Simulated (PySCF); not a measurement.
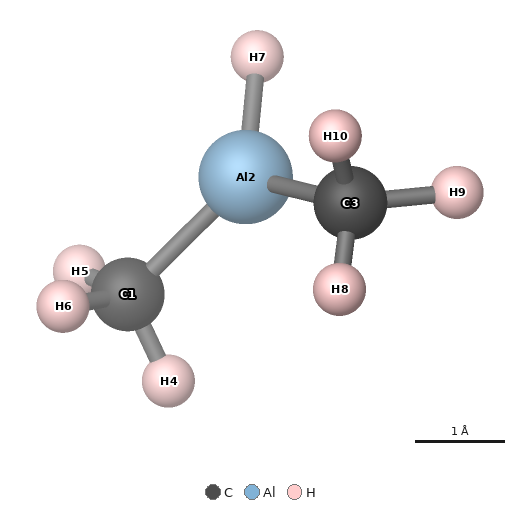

*The input geometry (ball-and-stick view, seen at a tilt; atoms are numbered from 1 in the order of the input). Sticks mark near contacts.*

Bond lengths as drawn: Al–C 1.95 Å, Al–H 1.59 Å and C–H 1.09 to 1.26 Å.

Run report: C2H7Al, single-point calculation

System: C2H7Al, SMILES [CH3][AlH][CH3].
Method: HF/STO-3G, RHF (PySCF 2.14.0).

A bond length was changed on purpose from its optimised value.

### The input (run.py)
```python
from pyscf import gto

system = gto.M(
    atom=[
    ('C', (-1.263808, 1.078412, -0.750984)),
    ('Al', (0.452092, 0.176612, -0.504084)),
    ('C', (0.859192, -0.794188, 1.142016)),
    ('H', (-2.098708, 0.388012, -0.588884)),
    ('H', (-1.381708, 1.523312, -1.741484)),
    ('H', (-1.385008, 1.878512, -0.011284)),
    ('H', (1.560992, 0.233612, -1.648884)),
    ('H', (0.024292, -0.825188, 1.846316)),
    ('H', (1.201900, -1.980900, 0.894300)),
    ('H', (1.711592, -0.336088, 1.656816)),
],
    verbose=4,
    basis='sto-3g',
    spin=0,
    max_memory=1860,
)

mf = system.RHF()
mf.conv_tol = 1e-10
mf.kernel()
if not mf.converged:
    mf = mf.newton().run(mf.mo_coeff, mf.mo_occ)

etot = mf.e_tot
print('E(%s) = %.9f' % ('HF', etot))
```

Hardware: 1 thread of Intel Xeon (Sapphire Rapids), 192 GiB of memory available, shared host.

Launched with:
```bash
OMP_NUM_THREADS=1 python run.py
```

### Log
```
PySCF version 2.14.0

[INPUT] num. atoms = 10
[INPUT] num. electrons = 32
[INPUT] charge = 0
[INPUT] spin (= nelec alpha-beta = 2S) = 0
[INPUT] symmetry False subgroup None
[INPUT] Mole.unit = angstrom
[INPUT] Symbol           X                Y                Z      unit          X                Y                Z       unit  Magmom
[INPUT]  1 C     -1.263808000000   1.078412000000  -0.750984000000 AA   -2.388250994034   2.037903329444  -1.419154083930 Bohr   0.0
[INPUT]  2 Al     0.452092000000   0.176612000000  -0.504084000000 AA    0.854330063107   0.333748310312  -0.952580703775 Bohr   0.0
[INPUT]  3 C      0.859192000000  -0.794188000000   1.142016000000 AA    1.623637568417  -1.500797811416   2.158097469871 Bohr   0.0
[INPUT]  4 H     -2.098708000000   0.388012000000  -0.588884000000 AA   -3.965983335434   0.733236413045  -1.112829479138 Bohr   0.0
[INPUT]  5 H     -1.381708000000   1.523312000000  -1.741484000000 AA   -2.611049704121   2.878642482263  -3.290927810312 Bohr   0.0
[INPUT]  6 H     -1.385008000000   1.878512000000  -0.011284000000 AA   -2.617285800332   3.549873201709  -0.021323669590 Bohr   0.0
[INPUT]  7 H      1.560992000000   0.233612000000  -1.648884000000 AA    2.949847362637   0.441462699412  -3.115939171177 Bohr   0.0
[INPUT]  8 H      0.024292000000  -0.825188000000   1.846316000000 AA    0.045905227018  -1.559379321278   3.489031579402 Bohr   0.0
[INPUT]  9 H      1.201900000000  -1.980900000000   0.894300000000 AA    2.271261829115  -3.743358480151   1.689982073199 Bohr   0.0
[INPUT] 10 H      1.711592000000  -0.336088000000   1.656816000000 AA    3.234440116997  -0.635114273753   3.130928478797 Bohr   0.0

nuclear repulsion = 95.8769511005947
number of shells = 18
number of NR pGTOs = 78
number of NR cGTOs = 26
basis = sto-3g
ecp = {}

******** <class 'pyscf.scf.hf.RHF'> ********
method = RHF
initial guess = minao
damping factor = 0
level_shift factor = 0
DIIS = <class 'pyscf.scf.diis.CDIIS'>
diis_start_cycle = 1
diis_space = 8
diis_damp = 0
SCF conv_tol = 1e-10
SCF conv_tol_grad = None
SCF max_cycles = 50
direct_scf = True
direct_scf_tol = 1e-13
Set gradient conv threshold to 1e-05
Initial guess from minao.
init E= -317.472911797831
  HOMO = -0.259601582812439  LUMO = 0.210710053494251  gap/eV = 12.79783
cycle= 1 E= -317.879200775528  delta_E= -0.406  |g|= 0.235  |ddm|= 3.31
  HOMO = -0.294248467010686  LUMO = 0.329422205616755  gap/eV = 16.97094
cycle= 2 E= -317.902817531206  delta_E= -0.0236  |g|= 0.0564  |ddm|= 0.437
  HOMO = -0.323582348054483  LUMO = 0.327195272907235  gap/eV = 17.70856
cycle= 3 E= -317.904492641367  delta_E= -0.00168  |g|= 0.0171  |ddm|= 0.115
  HOMO = -0.320829585138363  LUMO = 0.326217264873449  gap/eV = 17.60704
cycle= 4 E= -317.904628580887  delta_E= -0.000136  |g|= 0.000899  |ddm|= 0.0383
  HOMO = -0.320908646941211  LUMO = 0.326210712028312  gap/eV = 17.60901
cycle= 5 E= -317.904629039282  delta_E= -4.58e-07  |g|= 0.000242  |ddm|= 0.00197
  HOMO = -0.320917209135375  LUMO = 0.326199577436276  gap/eV = 17.60894
cycle= 6 E= -317.904629066006  delta_E= -2.67e-08  |g|= 4.49e-05  |ddm|= 0.00042
  HOMO = -0.32092659449869  LUMO = 0.326193591042909  gap/eV = 17.60904
cycle= 7 E= -317.904629067596  delta_E= -1.59e-09  |g|= 5.9e-06  |ddm|= 0.000127
  HOMO = -0.320925004603915  LUMO = 0.32619428729198  gap/eV = 17.60901
cycle= 8 E= -317.904629067623  delta_E= -2.66e-11  |g|= 1.19e-06  |ddm|= 1.48e-05
  HOMO = -0.3209253408182  LUMO = 0.326193890803574  gap/eV = 17.60901
```

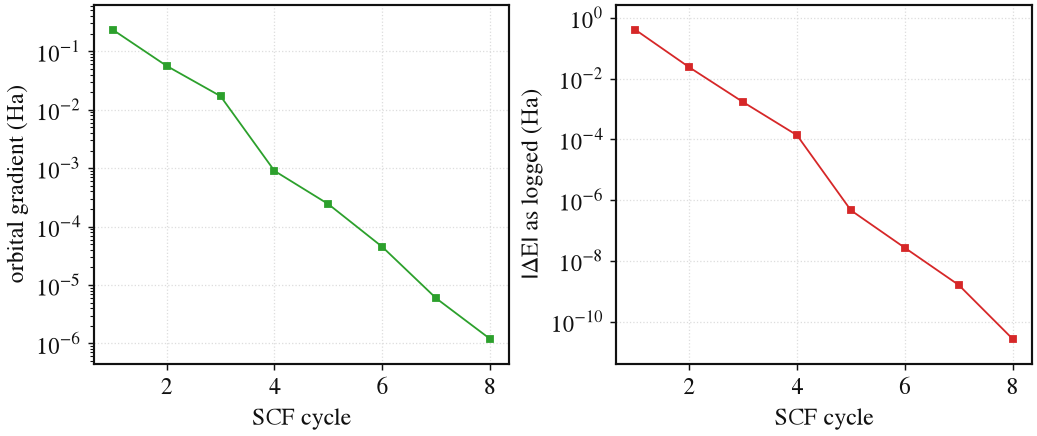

*Convergence of the self-consistent field: orbital gradient and size of the energy change against the SCF cycle.*

The residual falls at every step.

```
Extra cycle  E= -317.904629067624  delta_E= -6.82e-13  |g|= 4.35e-07  |ddm|= 2.26e-06
converged SCF energy = -317.904629067624
E(HF) = -317.904629068
```

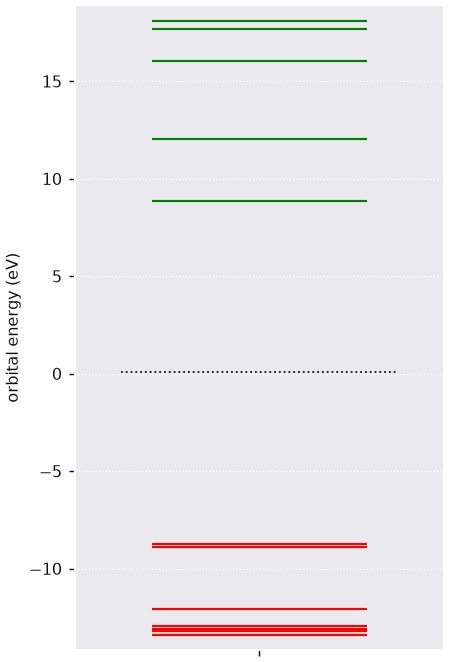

*Orbital energies near the frontier; the dotted line parts filled from empty levels, and levels within 0.02 eV of each other stand side by side.*

Highest filled −8.73 eV, lowest empty 8.88 eV, 17.61 eV apart.

### Key numbers

- outcome: converged
- total energy: −317.904629 hartree
- basis functions: 26
- HOMO: −8.73 eV
- LUMO: 8.88 eV
- dipole moment: 0.13 D
- wall time: 0.93 s
- peak memory: 0.12 GiB
